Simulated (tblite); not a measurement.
## Frequency calculation, with input and output: C6H15PSi

The run: frequency calculation of C6H15PSi, SMILES [SiH3]P1CCCCCC1. Method and program: GFN2-xTB harmonic vibrations, gas phase (tblite 0.8.0).

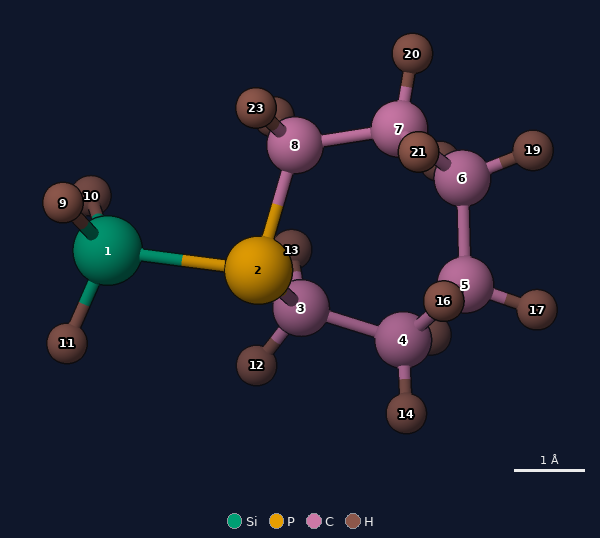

**Figure 1.** The structure as given in the input (ball-and-stick view, seen at a tilt; atoms are numbered from 1 in the order of the input). Bond lengths as drawn: C–C 1.53 Å, C–H 1.09 to 1.10 Å, C–P 1.87 Å, H–Si 1.46 to 1.47 Å and P–Si 2.24 Å.

**Input file**
```
{"job": {"kind": "ir", "xc": "GFN2-xTB", "basis": "xTB"}, "charge": 0, "multiplicity": 1}
Si     3.184208     0.115385     0.420966
P      1.016930     0.101972     0.970065
C      0.423442     1.365309    -0.267756
C     -1.043592     1.753952    -0.074364
C     -1.932892     0.597862     0.380447
C     -1.864426    -0.652658    -0.504455
C     -0.966867    -1.747963     0.074297
C      0.524254    -1.428869     0.024334
H      3.818456    -1.013680     1.100138
H      3.455195     0.000515    -1.017754
H      3.747656     1.378293     0.896050
H      1.051663     2.254840    -0.167734
H      0.582166     0.957316    -1.270547
H     -1.109856     2.541574     0.679649
H     -1.425906     2.164575    -1.013177
H     -1.643768     0.324662     1.399524
H     -2.961881     0.963160     0.420525
H     -1.521568    -0.386776    -1.506394
H     -2.869059    -1.069462    -0.608164
H     -1.134431    -2.672498    -0.487245
H     -1.260656    -1.933229     1.110446
H      0.846194    -1.326566    -1.017306
H      1.079986    -2.260730     0.468534
```

The first line tells a small driver script what to run in tblite; the rest is the geometry in Å.

Launched with:
```bash
OMP_NUM_THREADS=1 python <driver script> task.json out
```

**The program's output**
```
mode    cm-1     km/mol
  1      83.6      0.03
  2     103.1      0.09
  3     125.3      0.02
  4     153.2      0.60
  5     184.8      0.40
  6     234.3      1.09
  7     255.2      0.33
  8     302.7      0.56
  9     356.4      1.29
 10     444.5     18.83
 11     465.5     26.93
 12     474.5      2.01
 13     483.9     36.20
 14     540.1      5.73
 15     672.5      8.12
 16     702.1      2.96
 17     743.2     15.38
 18     756.9    591.66
 19     770.7    154.45
 20     800.0     20.66
 21     802.3    125.62
 22     829.2     13.71
 23     874.2      3.31
 24     935.6      0.64
 25     951.1      1.35
 26     986.9      2.67
 27    1037.5      0.82
 28    1044.9      0.57
 29    1110.1      3.11
 30    1117.8      1.06
 31    1145.7      0.73
 32    1171.4      2.96
 33    1188.0      1.00
 34    1209.9      0.04
 35    1242.9      2.09
 36    1255.5      1.59
 37    1273.4      6.51
 38    1288.7      4.83
 39    1340.8      1.55
 40    1347.7      1.92
 41    1352.1      2.83
 42    1366.9      1.43
 43    1443.2      0.67
 44    1453.1      1.30
 45    1474.7      3.50
 46    1488.1      1.75
 47    1490.7      0.37
 48    1498.8      0.77
 49    2209.2    253.35
 50    2262.5    141.03
 51    2271.1    352.72
 52    2910.7     16.88
 53    2920.2     15.46
 54    2937.6     23.01
 55    2941.9     50.03
 56    2944.4     12.71
 57    2947.6     21.61
 58    2956.3     76.00
 59    2959.6     21.28
 60    2968.9     13.55
 61    2974.5     85.76
 62    2979.9     86.43
 63    2985.9     79.23
```

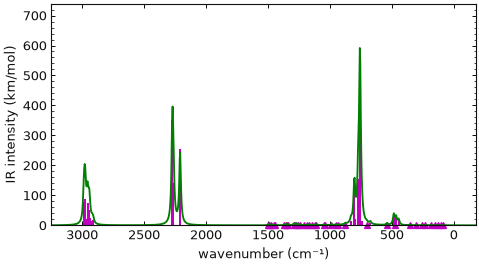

**Figure 2.** Harmonic infrared spectrum, unscaled: sticks (degenerate modes added up, dark ones marked on the axis) with a Lorentzian envelope of 16 cm⁻¹ full width, scaled to the tallest stick. 63 modes from 84 to 2986 cm⁻¹, none imaginary. The strongest line is at 757 cm⁻¹ (592 km/mol).

**Key numbers**

- outcome: converged
- total energy: −673.5106 eV
- zero-point energy: 120.8610 kcal/mol
- hardware: 1 CPU thread, shared host
- wall time: 1.8 s
- peak memory: 0.18 GiB

Hardware: one thread of Arm Neoverse N1. The machine was shared with other jobs.
